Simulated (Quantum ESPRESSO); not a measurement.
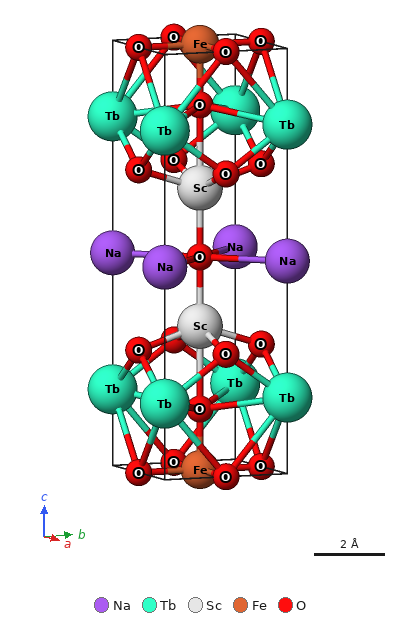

The structure (ball-and-stick view of the cell of the calculation, seen slightly off an axis). An atom can appear more than once, as a periodic image.

## Run report: NaTb2Sc2FeO9, projected density-of-states run (part 1 of 3)

NaTb2Sc2FeO9 (P4/mmm, 15 atoms in the cell), computed with Kohn-Sham DFT of a periodic cell, PBE, SSSP 1.3 efficiency PBE, spin-polarised (Quantum ESPRESSO 7.5).

The structure was built on a prototype by a generator; it need not be a known phase.

### The input
```
&CONTROL
  calculation = 'scf'
  prefix = 'pwscf'
  outdir = './tmp'
  pseudo_dir = './pseudo'
  tprnfor = .true.
  tstress = .true.
  disk_io = 'low'
/
&SYSTEM
  ibrav = 0
  celldm(1) = 8
  nat = 15
  ntyp = 5
  ecutwfc = 64
  ecutrho = 782
  nbnd = 91
  occupations = 'smearing'
  smearing = 'fd'
  degauss = 0.00367493
  nspin = 2
  starting_magnetization(1) = 0
  starting_magnetization(2) = 0.3158
  starting_magnetization(3) = 0
  starting_magnetization(4) = 0.1875
  starting_magnetization(5) = 0
/
&ELECTRONS
  conv_thr = 3d-09
  electron_maxstep = 120
  mixing_beta = 0.3
/
ATOMIC_SPECIES
Na    22.9898 na_pbe_v1.5.uspp.F.UPF
Tb   158.9254 Tb.paw.z_19.atompaw.wentzcovitch.v1.2.upf
Sc    44.9559 Sc_ONCV_PBE-1.0.oncvpsp.upf
Fe    55.8450 Fe.pbe-spn-kjpaw_psl.0.2.1.UPF
O     15.9990 O.pbe-n-kjpaw_psl.0.1.UPF
CELL_PARAMETERS alat
  0.9118566333886   0.0000000000000   0.0000000000000
  0.0000000000000   0.9118566333886   0.0000000000000
  0.0000000000000   0.0000000000000   2.9305022363940
ATOMIC_POSITIONS crystal
Na     0.0000000000    0.0000000000    0.5000000000
Tb     0.0000000000    0.0000000000    0.8210200000
Tb     0.0000000000    0.0000000000    0.1789800000
Sc     0.5000000000    0.5000000000    0.3374900000
Sc     0.5000000000    0.5000000000    0.6625100000
Fe     0.5000000000    0.5000000000    0.0000000000
O      0.0000000000    0.5000000000    0.0000000000
O      0.5000000000    0.5000000000    0.8576700000
O      0.5000000000    0.5000000000    0.1423300000
O      0.5000000000    0.0000000000    0.0000000000
O      0.0000000000    0.5000000000    0.2879000000
O      0.0000000000    0.5000000000    0.7121000000
O      0.5000000000    0.5000000000    0.5000000000
O      0.5000000000    0.0000000000    0.2879000000
O      0.5000000000    0.0000000000    0.7121000000
K_POINTS automatic
5 5 2 0 0 0
```

### File pp_density.in
```
&INPUTPP
  prefix = 'pwscf'
  outdir = './tmp'
  filplot = 'density.dat'
  plot_num = 0
/
&PLOT
  nfile = 1
  filepp(1) = 'density.dat'
  iflag = 3
  output_format = 6
  fileout = 'density.cube'
/
```

### File pp_potential.in
```
&INPUTPP
  prefix = 'pwscf'
  outdir = './tmp'
  filplot = 'potential.dat'
  plot_num = 11
/
&PLOT
  nfile = 1
  filepp(1) = 'potential.dat'
  iflag = 3
  output_format = 6
  fileout = 'potential.cube'
/
```

### File pp_spin.in
```
&INPUTPP
  prefix = 'pwscf'
  outdir = './tmp'
  filplot = 'spin.dat'
  plot_num = 6
/
&PLOT
  nfile = 1
  filepp(1) = 'spin.dat'
  iflag = 3
  output_format = 6
  fileout = 'spin.cube'
/
```

### File nscf.in
```
&CONTROL
  calculation = 'nscf'
  prefix = 'pwscf'
  outdir = './tmp'
  pseudo_dir = './pseudo'
  disk_io = 'low'
/
&SYSTEM
  ibrav = 0
  celldm(1) = 8
  nat = 15
  ntyp = 5
  ecutwfc = 64
  ecutrho = 782
  nbnd = 91
  occupations = 'tetrahedra_opt'
  nspin = 2
  starting_magnetization(1) = 0
  starting_magnetization(2) = 0.3158
  starting_magnetization(3) = 0
  starting_magnetization(4) = 0.1875
  starting_magnetization(5) = 0
/
&ELECTRONS
  conv_thr = 1d-08
  electron_maxstep = 120
  mixing_beta = 0.3
/
ATOMIC_SPECIES
Na    22.9898 na_pbe_v1.5.uspp.F.UPF
Tb   158.9254 Tb.paw.z_19.atompaw.wentzcovitch.v1.2.upf
Sc    44.9559 Sc_ONCV_PBE-1.0.oncvpsp.upf
Fe    55.8450 Fe.pbe-spn-kjpaw_psl.0.2.1.UPF
O     15.9990 O.pbe-n-kjpaw_psl.0.1.UPF
CELL_PARAMETERS alat
  0.9118566333886   0.0000000000000   0.0000000000000
  0.0000000000000   0.9118566333886   0.0000000000000
  0.0000000000000   0.0000000000000   2.9305022363940
ATOMIC_POSITIONS crystal
Na     0.0000000000    0.0000000000    0.5000000000
Tb     0.0000000000    0.0000000000    0.8210200000
Tb     0.0000000000    0.0000000000    0.1789800000
Sc     0.5000000000    0.5000000000    0.3374900000
Sc     0.5000000000    0.5000000000    0.6625100000
Fe     0.5000000000    0.5000000000    0.0000000000
O      0.0000000000    0.5000000000    0.0000000000
O      0.5000000000    0.5000000000    0.8576700000
O      0.5000000000    0.5000000000    0.1423300000
O      0.5000000000    0.0000000000    0.0000000000
O      0.0000000000    0.5000000000    0.2879000000
O      0.0000000000    0.5000000000    0.7121000000
O      0.5000000000    0.5000000000    0.5000000000
O      0.5000000000    0.0000000000    0.2879000000
O      0.5000000000    0.0000000000    0.7121000000
K_POINTS automatic
8 8 3 0 0 0
```

### File projwfc.in
```
&PROJWFC
  prefix = 'pwscf'
  outdir = './tmp'
  filpdos = 'p'
  Emin = -5
  Emax = 20
  DeltaE = 0.05
/
```

Hardware: 8 threads of Intel Xeon @ 2.90GHz (Ice Lake), 192 GiB of memory available, shared host.

Launched with:
```bash
OMP_NUM_THREADS=1 mpirun -n 8 pw.x -nk 2 -in pw.in > pw.out
OMP_NUM_THREADS=1 mpirun -n 1 pp.x -in pp_density.in > pp_density.out
OMP_NUM_THREADS=1 mpirun -n 1 pp.x -in pp_potential.in > pp_potential.out
OMP_NUM_THREADS=1 mpirun -n 1 pp.x -in pp_spin.in > pp_spin.out
OMP_NUM_THREADS=1 mpirun -n 8 pw.x -nk 4 -in nscf.in > nscf.out
OMP_NUM_THREADS=1 mpirun -n 1 projwfc.x -in projwfc.in > projwfc.out
```

### What the program printed
```
This program is part of the open-source Quantum ESPRESSO suite
     for quantum simulation of materials; please cite
         "P. Giannozzi et al., J. Phys.:Condens. Matter 21 395502 (2009);
         "P. Giannozzi et al., J. Phys.:Condens. Matter 29 465901 (2017);
         "P. Giannozzi et al., J. Chem. Phys. 152 154105 (2020);
          URL
     in publications or presentations arising from this work. More details at

     file Tb.paw.z_19.atompaw.wentzcovitch.v1.2.upf: wavefunction(s)  6S 0P 5D 0D 4F 0F renormalized
     file Fe.pbe-spn-kjpaw_psl.0.2.1.UPF: wavefunction(s)  3D renormalized
     file O.pbe-n-kjpaw_psl.0.1.UPF: wavefunction(s)  2P renormalized
     Message from routine setup:
     using ibrav=0 with symmetry is DISCOURAGED, use correct ibrav instead

     K-points division:     npool     =       2
     Subspace diagonalization in iterative solution of the eigenvalue problem:
     a serial algorithm will be used

     --------------------
     sticks:   dense  smooth     PW     G-vecs:    dense   smooth      PW
     Min         828     271     74               115194    21629    3233
     Max         829     272     76               115201    21644    3238
     Sum        3313    1085    301               460793    86531   12947

     Using Slab Decomposition

     bravais-lattice index     =            0
     lattice parameter (alat)  =       8.0000  a.u.
     unit-cell volume          =    1247.5706 (a.u.)^3
     number of atoms/cell      =           15
     number of atomic types    =            5
     number of electrons       =       139.00
     number of Kohn-Sham states=           91
     kinetic-energy cutoff     =      64.0000  Ry
     charge density cutoff     =     782.0000  Ry
     scf convergence threshold =      3.0E-09
     mixing beta               =       0.3000
     number of iterations used =            8  plain     mixing
     Exchange-correlation= SLA  PW   PBX  PBC
                           (   1   4   3   4   0   0   0)

     celldm(1)=   8.000000  celldm(2)=   0.000000  celldm(3)=   0.000000
     celldm(4)=   0.000000  celldm(5)=   0.000000  celldm(6)=   0.000000

     crystal axes: (cart. coord. in units of alat)
               a(1) = (   0.911857   0.000000   0.000000 )
               a(2) = (   0.000000   0.911857   0.000000 )
               a(3) = (   0.000000   0.000000   2.930502 )

     reciprocal axes: (cart. coord. in units 2 pi/alat)
               b(1) = (  1.096664  0.000000  0.000000 )
               b(2) = (  0.000000  1.096664  0.000000 )
               b(3) = (  0.000000  0.000000  0.341238 )

     PseudoPot. # 1 for Na read from file:
     na_pbe_v1.5.uspp.F.UPF
     Pseudo is Ultrasoft, Zval =  9.0
     Generated by new atomic code, or converted to UPF format
     Using radial grid of  819 points,  5 beta functions with:
                l(1) =   0
                l(2) =   0
                l(3) =   1
                l(4) =   1
                l(5) =   2
     Q(r) pseudized with  8 coefficients,  rinner =    1.250   1.250   1.250
                                                       1.250   1.250

     PseudoPot. # 2 for Tb read from file:
     Tb.paw.z_19.atompaw.wentzcovitch.v1.2.upf
     Pseudo is Projector augmented-wave + core cor, Zval = 19.0
     Generated using ATOMPAW code
     Shape of augmentation charge: BESSEL
     Using radial grid of 1111 points,  8 beta functions with:
                l(1) =   0
                l(2) =   0
                l(3) =   1
                l(4) =   1
                l(5) =   2
                l(6) =   2
                l(7) =   3
                l(8) =   3
     Q(r) pseudized with 0 coefficients

     PseudoPot. # 3 for Sc read from file:
     Sc_ONCV_PBE-1.0.oncvpsp.upf
     Pseudo is Norm-conserving, Zval = 11.0
     Generated using ONCVPSP code by D. R. Hamann
     Using radial grid of 1662 points,  6 beta functions with:
                l(1) =   0
                l(2) =   0
                l(3) =   1
                l(4) =   1
                l(5) =   2
                l(6) =   2

     PseudoPot. # 4 for Fe read from file:
     Fe.pbe-spn-kjpaw_psl.0.2.1.UPF
     Pseudo is Projector augmented-wave + core cor, Zval = 16.0
     Generated using "atomic" code by A. Dal Corso  v.5.0.99 svn rev. 10869
     Shape of augmentation charge: PSQ
     Using radial grid of 1191 points,  6 beta functions with:
                l(1) =   0
                l(2) =   0
                l(3) =   1
                l(4) =   1
                l(5) =   2
                l(6) =   2
     Q(r) pseudized with 0 coefficients

     PseudoPot. # 5 for O  read from file:
     O.pbe-n-kjpaw_psl.0.1.UPF
     Pseudo is Projector augmented-wave + core cor, Zval =  6.0
     Generated using "atomic" code by A. Dal Corso  v.5.0.99 svn rev. 10869
     Shape of augmentation charge: BESSEL
     Using radial grid of 1095 points,  4 beta functions with:
                l(1) =   0
                l(2) =   0
                l(3) =   1
                l(4) =   1
     Q(r) pseudized with 0 coefficients

     atomic species   valence    mass     pseudopotential
     Na                9.00    22.98980     Na( 1.00)
     Tb               19.00   158.92540     Tb( 1.00)
     Sc               11.00    44.95590     Sc( 1.00)
     Fe               16.00    55.84500     Fe( 1.00)
     O                 6.00    15.99900     O ( 1.00)

     Starting magnetic structure
     atomic species   magnetization
     Na              0.000
     Tb              0.316
     Sc              0.000
     Fe              0.188
     O               0.000

     16 Sym. Ops., with inversion, found

   Cartesian axes

     site n.     atom                  positions (alat units)
         1        Na     tau(   1) = (   0.0000000   0.0000000   1.4652511  )
         2        Tb     tau(   2) = (   0.0000000   0.0000000   2.4060009  )
         3        Tb     tau(   3) = (   0.0000000   0.0000000   0.5245013  )
         4        Sc     tau(   4) = (   0.4559283   0.4559283   0.9890152  )
         5        Sc     tau(   5) = (   0.4559283   0.4559283   1.9414870  )
         6        Fe     tau(   6) = (   0.4559283   0.4559283   0.0000000  )
         7        O      tau(   7) = (   0.0000000   0.4559283   0.0000000  )
         8        O      tau(   8) = (   0.4559283   0.4559283   2.5134039  )
         9        O      tau(   9) = (   0.4559283   0.4559283   0.4170984  )
        10        O      tau(  10) = (   0.4559283   0.0000000   0.0000000  )
        11        O      tau(  11) = (   0.0000000   0.4559283   0.8436916  )
        12        O      tau(  12) = (   0.0000000   0.4559283   2.0868106  )
        13        O      tau(  13) = (   0.4559283   0.4559283   1.4652511  )
        14        O      tau(  14) = (   0.4559283   0.0000000   0.8436916  )
        15        O      tau(  15) = (   0.4559283   0.0000000   2.0868106  )

     number of k points=    12  Fermi-Dirac smearing, width (Ry)=  0.0037
                       cart. coord. in units 2pi/alat
        k(    1) = (   0.0000000   0.0000000   0.0000000), wk =   0.0200000
        k(    2) = (   0.0000000   0.0000000  -0.1706192), wk =   0.0200000
        k(    3) = (   0.0000000   0.2193327   0.0000000), wk =   0.0800000
        k(    4) = (   0.0000000   0.2193327  -0.1706192), wk =   0.0800000
        k(    5) = (   0.0000000   0.4386654   0.0000000), wk =   0.0800000
        k(    6) = (   0.0000000   0.4386654  -0.1706192), wk =   0.0800000
        k(    7) = (   0.2193327   0.2193327   0.0000000), wk =   0.0800000
        k(    8) = (   0.2193327   0.2193327  -0.1706192), wk =   0.0800000
        k(    9) = (   0.2193327   0.4386654   0.0000000), wk =   0.1600000
        k(   10) = (   0.2193327   0.4386654  -0.1706192), wk =   0.1600000
        k(   11) = (   0.4386654   0.4386654   0.0000000), wk =   0.0800000
        k(   12) = (   0.4386654   0.4386654  -0.1706192), wk =   0.0800000

     Dense  grid:   460793 G-vectors     FFT dimensions: (  72,  72, 216)

     Smooth grid:    86531 G-vectors     FFT dimensions: (  40,  40, 120)

     Check: negative core charge=   -0.000004
     Generating pointlists ...
     new r_m :   0.2660 (alat units)  2.1278 (a.u.) for type    1
     new r_m :   0.2296 (alat units)  1.8366 (a.u.) for type    2
     new r_m :   0.1964 (alat units)  1.5716 (a.u.) for type    3
     new r_m :   0.1721 (alat units)  1.3764 (a.u.) for type    4
     new r_m :   0.1721 (alat units)  1.3764 (a.u.) for type    5

     Initial potential from superposition of free atoms

     starting charge     138.9791, renormalised to     139.0000
     Starting wfcs are  138 randomized atomic wfcs
     Checking if some PAW data can be deallocated...

     Self-consistent Calculation

     iteration #  1     ecut=    64.00 Ry     beta= 0.30
     Davidson diagonalization with overlap
     ethr =  1.00E-02,  avg # of iterations =  2.0

     negative rho (up, down):  0.000E+00 2.559E-05

     total energy              =   -2440.63782371 Ry
     estimated scf accuracy    <       6.92476569 Ry

     total magnetization       =    15.72 Bohr mag/cell
     absolute magnetization    =    15.98 Bohr mag/cell

     iteration #  2     ecut=    64.00 Ry     beta= 0.30
     Davidson diagonalization with overlap
     ethr =  4.98E-03,  avg # of iterations =  2.0

     negative rho (up, down):  0.000E+00 6.456E-06

     total energy              =   -2436.43812999 Ry
     estimated scf accuracy    <      49.84096723 Ry

     total magnetization       =     5.49 Bohr mag/cell
     absolute magnetization    =     5.71 Bohr mag/cell

     iteration #  3     ecut=    64.00 Ry     beta= 0.30
     Davidson diagonalization with overlap
     ethr =  4.98E-03,  avg # of iterations =  3.1

     total energy              =   -2440.43580974 Ry
     estimated scf accuracy    <      29.96272049 Ry

     total magnetization       =    11.35 Bohr mag/cell
     absolute magnetization    =    12.22 Bohr mag/cell

     iteration #  4     ecut=    64.00 Ry     beta= 0.30
     Davidson diagonalization with overlap
     ethr =  4.98E-03,  avg # of iterations =  1.0

     negative rho (up, down):  0.000E+00 3.821E-06

     total energy              =   -2441.55165281 Ry
     estimated scf accuracy    <      14.75247765 Ry

     total magnetization       =     9.16 Bohr mag/cell
     absolute magnetization    =    10.14 Bohr mag/cell

     iteration #  5     ecut=    64.00 Ry     beta= 0.30
     Davidson diagonalization with overlap
     ethr =  4.98E-03,  avg # of iterations =  1.0

     negative rho (up, down):  0.000E+00 6.634E-06

     total energy              =   -2442.63701247 Ry
     estimated scf accuracy    <       3.73052912 Ry

     total magnetization       =    16.09 Bohr mag/cell
     absolute magnetization    =    16.28 Bohr mag/cell

     iteration #  6     ecut=    64.00 Ry     beta= 0.30
     Davidson diagonalization with overlap
     ethr =  2.68E-03,  avg # of iterations =  1.0

     negative rho (up, down):  0.000E+00 1.586E-06

     total energy              =   -2442.40261070 Ry
     estimated scf accuracy    <       3.21785280 Ry

     total magnetization       =    15.88 Bohr mag/cell
     absolute magnetization    =    16.07 Bohr mag/cell

     iteration #  7     ecut=    64.00 Ry     beta= 0.30
     Davidson diagonalization with overlap
     ethr =  2.32E-03,  avg # of iterations =  1.0

     negative rho (up, down):  0.000E+00 1.546E-05

     total energy              =   -2442.50205028 Ry
     estimated scf accuracy    <       0.34353665 Ry

     total magnetization       =    15.71 Bohr mag/cell
     absolute magnetization    =    15.81 Bohr mag/cell

     iteration #  8     ecut=    64.00 Ry     beta= 0.30
     Davidson diagonalization with overlap
     ethr =  2.47E-04,  avg # of iterations =  1.6

     negative rho (up, down):  0.000E+00 3.185E-05

     total energy              =   -2442.44521859 Ry
     estimated scf accuracy    <       0.84418618 Ry

     total magnetization       =    15.72 Bohr mag/cell
     absolute magnetization    =    15.85 Bohr mag/cell

     iteration #  9     ecut=    64.00 Ry     beta= 0.30
     Davidson diagonalization with overlap
     ethr =  2.47E-04,  avg # of iterations =  2.8

     negative rho (up, down):  0.000E+00 3.764E-05

     total energy              =   -2442.51525907 Ry
     estimated scf accuracy    <       0.40750494 Ry

     total magnetization       =    15.20 Bohr mag/cell
     absolute magnetization    =    15.30 Bohr mag/cell

     iteration # 10     ecut=    64.00 Ry     beta= 0.30
     Davidson diagonalization with overlap
     ethr =  2.47E-04,  avg # of iterations =  1.1

     negative rho (up, down):  0.000E+00 4.557E-05

     total energy              =   -2442.50861106 Ry
     estimated scf accuracy    <       0.25093688 Ry

     total magnetization       =    15.40 Bohr mag/cell
     absolute magnetization    =    15.49 Bohr mag/cell

     iteration # 11     ecut=    64.00 Ry     beta= 0.30
     Davidson diagonalization with overlap
     ethr =  1.81E-04,  avg # of iterations =  2.8

     negative rho (up, down):  0.000E+00 5.743E-05

     total energy              =   -2442.51445732 Ry
     estimated scf accuracy    <       0.06392893 Ry

     total magnetization       =    15.72 Bohr mag/cell
     absolute magnetization    =    15.80 Bohr mag/cell

     iteration # 12     ecut=    64.00 Ry     beta= 0.30
     Davidson diagonalization with overlap
     ethr =  4.60E-05,  avg # of iterations =  9.7

     negative rho (up, down):  0.000E+00 6.629E-05

     total energy              =   -2442.51675230 Ry
     estimated scf accuracy    <       0.03275031 Ry

     total magnetization       =    15.72 Bohr mag/cell
     absolute magnetization    =    15.80 Bohr mag/cell

     iteration # 13     ecut=    64.00 Ry     beta= 0.30
     Davidson diagonalization with overlap
     ethr =  2.36E-05,  avg # of iterations =  6.4

     negative rho (up, down):  0.000E+00 6.857E-05

     total energy              =   -2442.52071016 Ry
     estimated scf accuracy    <       0.00993633 Ry

     total magnetization       =    15.72 Bohr mag/cell
     absolute magnetization    =    15.83 Bohr mag/cell

     iteration # 14     ecut=    64.00 Ry     beta= 0.30
     Davidson diagonalization with overlap
     ethr =  7.15E-06,  avg # of iterations =  6.0

     negative rho (up, down):  0.000E+00 7.100E-05

     total energy              =   -2442.52177025 Ry
     estimated scf accuracy    <       0.00669840 Ry

     total magnetization       =    15.72 Bohr mag/cell
     absolute magnetization    =    15.83 Bohr mag/cell

     iteration # 15     ecut=    64.00 Ry     beta= 0.30
     Davidson diagonalization with overlap
     ethr =  4.82E-06,  avg # of iterations =  3.1

     negative rho (up, down):  0.000E+00 7.316E-05

     total energy              =   -2442.52266229 Ry
     estimated scf accuracy    <       0.00378667 Ry
```
